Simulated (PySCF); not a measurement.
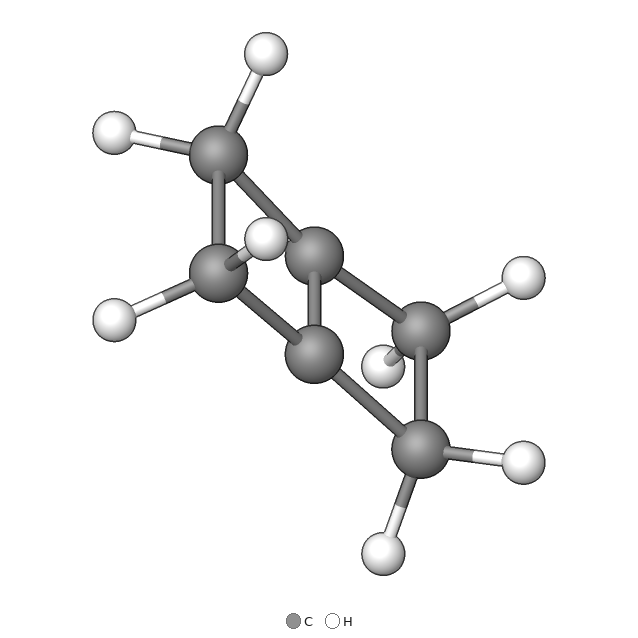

Source: calculation with PySCF.

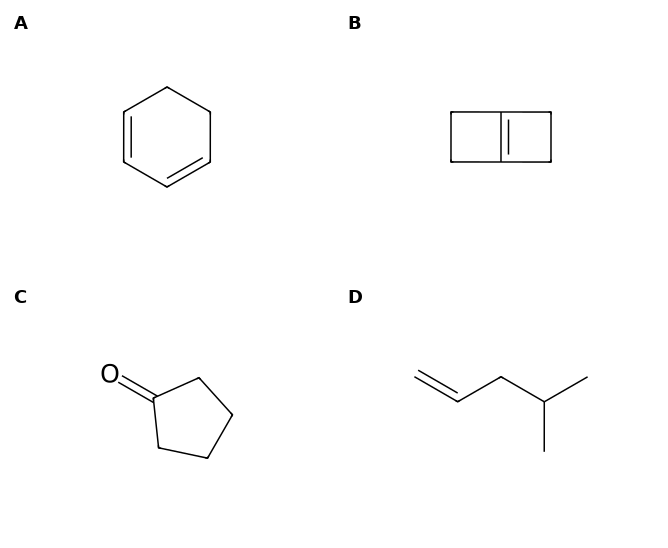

Question: Which structural formula matches the 3D model?

Answer: B, `C1CC2=C1CC2`.

Run times: 4 timed runs behind this (inputs of 14 to 18 atoms) needed 58 s to 1.9 min of wall time each, on one thread of Arm Neoverse N1 or Arm Neoverse V1. The hosts were shared with other jobs.
